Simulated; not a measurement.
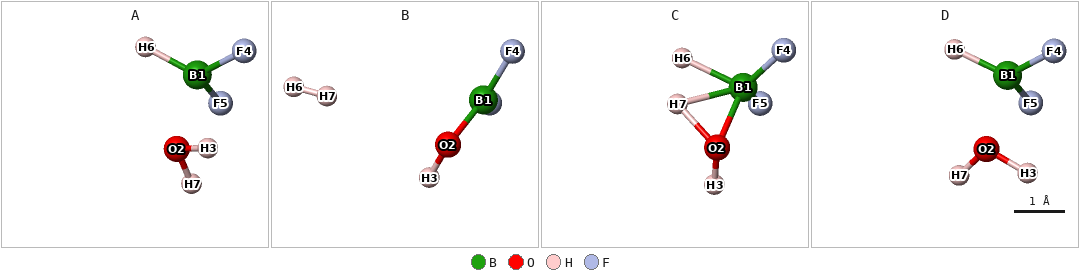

4 geometries from a converged minimum-energy path of BH3OF2, made up at the start of BHOF$_{2}$ and H2, shuffled. A ball-and-stick model, seen face on.

All numbers below come from RKS PBE0-D4/6-31G* in the program. Run with 5 movable images; climbing image; force threshold 0.05 eV/Å; iteration limit 60; starting path through a guess of the saddle point.

> Which frame is the top of the path?

C. In order along the path, whose images run from 0 to 6: B (image 0, 0.0 kJ/mol), C (image 3, +196.3 kJ/mol), D (image 5, +83.3 kJ/mol), A (image 6, +79.7 kJ/mol). Breaking: B1–O2 (1.35 → 1.55 at the top → 1.81 Å), H6–H7 (0.74 → 1.05 at the top → 2.96 Å). Forming: B1–H6 (3.87 → 1.38 at the top → 1.20 Å), O2–H7 (2.66 → 1.25 at the top → 0.97 Å).

Limits of the set-up: the start holds two separate molecules, 2.7 Å apart at their closest, whose relative position is a soft coordinate.

Wall-clock times: PBE0-D4/6-31G* vibrational analysis, 47 s; PBE0-D4/6-31G* path search (7 atoms), 99 s. They ran on one thread of Arm Neoverse V2. This isn't a like-for-like benchmark. The hosts were shared with other jobs. The program was a development build.
